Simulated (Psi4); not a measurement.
## Property calculation, with input and output: CS2

System: CS2, SMILES S=C=S.
Method: B3LYP/def2-SVP, RKS (Psi4 1.11).

The geometry comes from this level: PBE0-D4/def2-TZVP.

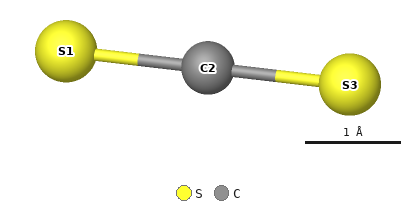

Figure 1. The structure (ball-and-stick view, seen at a tilt; atoms are numbered from 1 in the order of the input). Bond lengths as drawn: C–S 1.55 Å.

## Input file (cs2.dat)
```
memory 1600 MB

molecule m {
  0 1
  S      1.357000    -0.156000     0.729100
  C      0.000000     0.000000     0.000000
  S     -1.357000     0.156000    -0.729100
  symmetry c1
}

set {
  reference            rks
  puream               true
  scf_type             pk
  dft_radial_points    99
  dft_spherical_points 590
}

e_tot, wfn = energy("b3lyp/def2-SVP", return_wfn=True)
oeprop(wfn, "DIPOLE", "QUADRUPOLE", "MULLIKEN_CHARGES", "LOWDIN_CHARGES")
print_variables()
```

Launched with:
```bash
psi4 cs2.dat cs2.out -n 1
```

## Output
```
Psi4 1.11 release

   => Loading Basis Set <=

    Name: DEF2-SVP
    Role: ORBITAL
    Keyword: BASIS

         ---------------------------------------------------------
                                   SCF
                              RKS Reference
                        1 Threads,   1525 MiB Core
         ---------------------------------------------------------

  ==> Geometry <==

    Molecular point group: c1
    Full point group: D_inf_h

    Geometry (in Angstrom), charge = 0, multiplicity = 1:

       Center              X                  Y                   Z               Mass
    ------------   -----------------  -----------------  -----------------  -----------------
         S            1.548344861457    -0.000000000000     0.000000000000    31.972071174400
         C            0.000000000000     0.000000000000     0.000000000000    12.000000000000
         S           -1.548344861457     0.000000000000     0.000000000000    31.972071174400

  Running in c1 symmetry.

  Rotational constants: A = ************  B =      0.10997  C =      0.10997 [cm^-1]
  Rotational constants: A = ************  B =   3296.71222  C =   3296.71222 [MHz]
  Nuclear repulsion =  109.366273386320273

  Charge       = 0
  Multiplicity = 1
  Electrons    = 38
  Nalpha       = 19
  Nbeta        = 19

  ==> Algorithm <==

  SCF Algorithm Type is PK.
  DIIS enabled.
  MOM disabled.
  Fractional occupation disabled.
  Guess Type is SAD.
  Energy threshold   = 1.00e-06
  Density threshold  = 1.00e-06
  Integral threshold = 1.00e-12

  ==> Primary Basis <==

  Basis Set: DEF2-SVP
    Blend: DEF2-SVP
    Number of shells: 22
    Number of basis functions: 50
    Number of Cartesian functions: 53
    Spherical Harmonics?: true
    Max angular momentum: 2

  ==> DFT Potential <==

   => LibXC <=

    Version 7.1.2

   => Composite Functional: B3LYP <=

    B3LYP Hyb-GGA Exchange-Correlation Functional

    Deriv               =              1
    GGA                 =           TRUE
    Meta                =          FALSE

    Exchange Hybrid     =           TRUE
    MP2 Hybrid          =          FALSE

   => Exchange Functionals <=

    0.0800   Slater exchange
    0.7200         Becke 88

   => Exact (HF) Exchange <=

    0.2000               HF

   => Correlation Functionals <=

    0.1900   Vosko, Wilk & Nusair (VWN5_RPA)
    0.8100   Lee, Yang & Parr

   => LibXC Density Thresholds  <==

    XC_HYB_GGA_XC_B3LYP:  1.00E-15

   => Molecular Quadrature <=

    Radial Scheme          =       TREUTLER
    Pruning Scheme         =           NONE
    Nuclear Scheme         =       TREUTLER

    Blocking Scheme        =         OCTREE
    BS radius alpha        =              1
    Pruning alpha          =              1
    Radial Points          =             99
    Spherical Points       =            590
    Total Points           =         158304
    Total Blocks           =           1256
    Max Points             =            256
    Max Functions          =             48
    Weights Tolerance      =       1.00E-15

  ==> Integral Setup <==

  Using in-core PK algorithm.
   Calculation information:
      Number of atoms:                   3
      Number of AO shells:              22
      Number of primitives:             48
      Number of atomic orbitals:        53
      Number of basis functions:        50

      Integral cutoff                 1.00e-12
      Number of threads:                 1

  Performing in-core PK
  Using 1626900 doubles for integral storage.
  We computed 29276 shell quartets total.
  Whereas there are 32131 unique shell quartets.

  ==> DiskJK: Disk-Based J/K Matrices <==

    J tasked:                  Yes
    K tasked:                  Yes
    wK tasked:                  No
    Memory [MiB]:              946
    Schwarz Cutoff:          1E-12

  Cached 100.0% of DFT collocation blocks in 0.193 [GiB].

  Minimum eigenvalue in the overlap matrix is 3.2693402790E-03.
  Reciprocal condition number of the overlap matrix is 8.9808984016E-04.
    Using symmetric orthogonalization.

  ==> Pre-Iterations <==

  SCF Guess: Superposition of Atomic Densities via on-the-fly atomic UHF (no occupation information).

   -------------------------
    Irrep   Nso     Nmo
   -------------------------
     A         50      50
   -------------------------
    Total      50      50
   -------------------------

  ==> Iterations <==

                        Total Energy        Delta E     RMS |[F,P]|

   @RKS iter SAD:  -834.11816733981959   -8.34118e+02   0.00000e+00
   @RKS iter   1:  -834.15318936486130   -3.50220e-02   8.08908e-03 DIIS/ADIIS
   @RKS iter   2:  -833.96547826598476    1.87711e-01   1.35426e-02 DIIS/ADIIS
   @RKS iter   3:  -834.23983559065982   -2.74357e-01   2.13248e-03 DIIS/ADIIS
   @RKS iter   4:  -834.24575610784871   -5.92052e-03   1.79193e-04 DIIS/ADIIS
   @RKS iter   5:  -834.24579546049506   -3.93526e-05   3.79874e-05 DIIS
   @RKS iter   6:  -834.24579769133072   -2.23084e-06   7.36985e-06 DIIS
   @RKS iter   7:  -834.24579776198118   -7.06505e-08   4.95734e-07 DIIS
  Energy and wave function converged.

  ==> Post-Iterations <==

   Electrons on quadrature grid:
      Ntotal   =   37.9999998957 ; deviation = -1.043e-07

    Orbital Energies [Eh]
    ---------------------

    Doubly Occupied:

       1A    -88.872741     2A    -88.872725     3A    -10.298038
       4A     -7.970358     5A     -7.970314     6A     -5.937919
       7A     -5.937915     8A     -5.933105     9A     -5.933105
      10A     -5.933100    11A     -5.933100    12A     -0.858915
      13A     -0.773330    14A     -0.502797    15A     -0.431004
      16A     -0.391763    17A     -0.391763    18A     -0.273711
      19A     -0.273711

    Virtual:

      20A     -0.066409    21A     -0.066409    22A      0.085294
      23A      0.170995    24A      0.230709    25A      0.356556
      26A      0.483279    27A      0.493347    28A      0.493347
      29A      0.559440    30A      0.559440    31A      0.640844
      32A      0.640844    33A      0.650313    34A      0.650313
      35A      0.666824    36A      0.666824    37A      0.720105
      38A      0.720105    39A      0.761313    40A      0.791543
      41A      0.877967    42A      0.916293    43A      0.916293
      44A      1.182450    45A      1.315036    46A      1.648680
      47A      1.648680    48A      1.970665    49A      1.970665
      50A      2.537173

    Final Occupation by Irrep:
              A
    DOCC [    19 ]
    NA   [    19 ]
    NB   [    19 ]

  @RKS Final Energy:  -834.24579776198118

   => Energetics <=

    Nuclear Repulsion Energy =            109.3662733863202732
    One-Electron Energy =               -1367.6772505614223974
    Two-Electron Energy =                 469.8118310454436823
    DFT Exchange-Correlation Energy =     -45.7466516323227737
    Empirical Dispersion Energy =           0.0000000000000000
    VV10 Nonlocal Energy =                  0.0000000000000000
    Total Energy =                       -834.2457977619812937

Computation Completed

Properties will be evaluated at   0.000000,   0.000000,   0.000000 [a0]

Properties computed using the SCF density matrix

 Multipole Moments:

 ------------------------------------------------------------------------------------
     Multipole            Electronic (a.u.)      Nuclear  (a.u.)        Total (a.u.)
 ------------------------------------------------------------------------------------

 L = 1.  Multiply by 2.5417464519 to convert [e a0] to [Debye]
 Dipole X            :         -0.0000000            0.0000000           -0.0000000
 Dipole Y            :         -0.0000000            0.0000000           -0.0000000
 Dipole Z            :          0.0000000            0.0000000            0.0000000
 Magnitude           :                                                    0.0000000

 ------------------------------------------------------------------------------------

	total time  =          2 seconds =       0.03 minutes

Properties will be evaluated at   0.000000,   0.000000,   0.000000 [a0]
OEProp: No title given, name of density matrix used for the following properties is 'SCF density'

 Multipole Moments:

 ------------------------------------------------------------------------------------
     Multipole            Electronic (a.u.)      Nuclear  (a.u.)        Total (a.u.)
 ------------------------------------------------------------------------------------

 L = 1.  Multiply by 2.5417464519 to convert [e a0] to [Debye]
 Dipole X            :         -0.0000000            0.0000000           -0.0000000
 Dipole Y            :         -0.0000000            0.0000000           -0.0000000
 Dipole Z            :          0.0000000            0.0000000            0.0000000
 Magnitude           :                                                    0.0000000

 L = 2.  Multiply by 1.3450342976 to convert [e a0^2] to [Debye ang]
 Quadrupole XX       :       -295.3177690          273.9574449          -21.3603241
 Quadrupole XY       :          0.0000000           -0.0000000            0.0000000
 Quadrupole XZ       :          0.0000000            0.0000000            0.0000000
 Quadrupole YY       :        -22.9285485            0.0000000          -22.9285485
 Quadrupole YZ       :         -0.0000000            0.0000000           -0.0000000
 Quadrupole ZZ       :        -22.9285485            0.0000000          -22.9285485
 Traceless XX        :       -181.5928137          182.6382966            1.0454829
 Traceless YY        :         90.7964068          -91.3191483           -0.5227415
 Traceless ZZ        :         90.7964068          -91.3191483           -0.5227415

 ------------------------------------------------------------------------------------
  Mulliken Charges: (a.u.)
   Center  Symbol    Alpha    Beta     Spin     Total
       1     S     8.01446  8.01446  0.00000 -0.02891
       2     C     2.97109  2.97109  0.00000  0.05783
       3     S     8.01446  8.01446  0.00000 -0.02891

   Total alpha = 19.00000, Total beta = 19.00000, Total charge =  0.00000

  Lowdin Charges: (a.u.)
   Center  Symbol    Alpha    Beta     Spin     Total
       1     S     7.91116  7.91116  0.00000  0.17767
       2     C     3.17767  3.17767  0.00000 -0.35534
       3     S     7.91116  7.91116  0.00000  0.17767

  Total alpha = 19.00000, Total beta = 19.00000, Total charge =  0.00000

  Variable Map:
  ----------------------------------------------------------------------------
  "CURRENT ENERGY"              =>    -834.245797761981
  "CURRENT REFERENCE ENERGY"    =>    -834.245797761981
  "DD SOLVATION ENERGY"         =>       0.000000000000
  "DFT FUNCTIONAL TOTAL ENERGY" =>    -834.245797761981
  "DFT TOTAL ENERGY"            =>    -834.245797761981
  "DFT VV10 ENERGY"             =>       0.000000000000
  "DFT XC ENERGY"               =>     -45.746651632323
  "GRID ELECTRONS ALPHA"        =>      18.999999947834
  "GRID ELECTRONS BETA"         =>      18.999999947834
  "GRID ELECTRONS TOTAL"        =>      37.999999895668
  "NUCLEAR REPULSION ENERGY"    =>     109.366273386320
  "ONE-ELECTRON ENERGY"         =>   -1367.677250561422
  "PCM POLARIZATION ENERGY"     =>       0.000000000000
  "PE ENERGY"                   =>       0.000000000000
  "SCF ITERATION ENERGY"        =>    -834.245797761981
  "SCF ITERATIONS"              =>       7.000000000000
  "SCF TOTAL ENERGY"            =>    -834.245797761981
  "TWO-ELECTRON ENERGY"         =>     469.811831045444
  "XC GRID RADIAL POINTS"       =>      99.000000000000
  "XC GRID SPHERICAL POINTS"    =>     590.000000000000
  "XC GRID TOTAL POINTS"        =>  158304.000000000000

  Array Variable Map:
  ----------------------------------------------------------------------------
  "CURRENT DIPOLE"              =>      -0.000000000000 ... 0.000000000000 1 by 3
  "DIPOLE"                      =>      -0.000000000000 ... 0.000000000000 1 by 3
  "QUADRUPOLE"                  =>     -21.360324133234 ... -22.928548500897 1 by 6
  "SCF DIPOLE"                  =>      -0.000000000000 ... 0.000000000000 1 by 3
  "SCF TOTAL ENERGIES"          =>    -834.118167339820 ... -834.245797761981 1 by 8

    Psi4 run time: 0:00:02.87
```

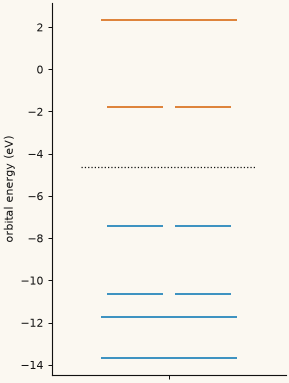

Figure 2. Orbital energies near the frontier; the dotted line parts filled from empty levels, and levels within 0.02 eV of each other stand side by side. Highest filled −7.45 eV, lowest empty −1.81 eV, 5.64 eV apart.

## Results in brief

- outcome: converged
- total energy: −834.245798 hartree
- basis functions: 50
- HOMO: −7.45 eV
- LUMO: −1.81 eV
- dipole moment: 0.00 D
- hardware: 1 thread of AMD EPYC (Zen 3), 24 GiB of memory available, shared host
- wall time: 4.2 s
- peak memory: 0.41 GiB
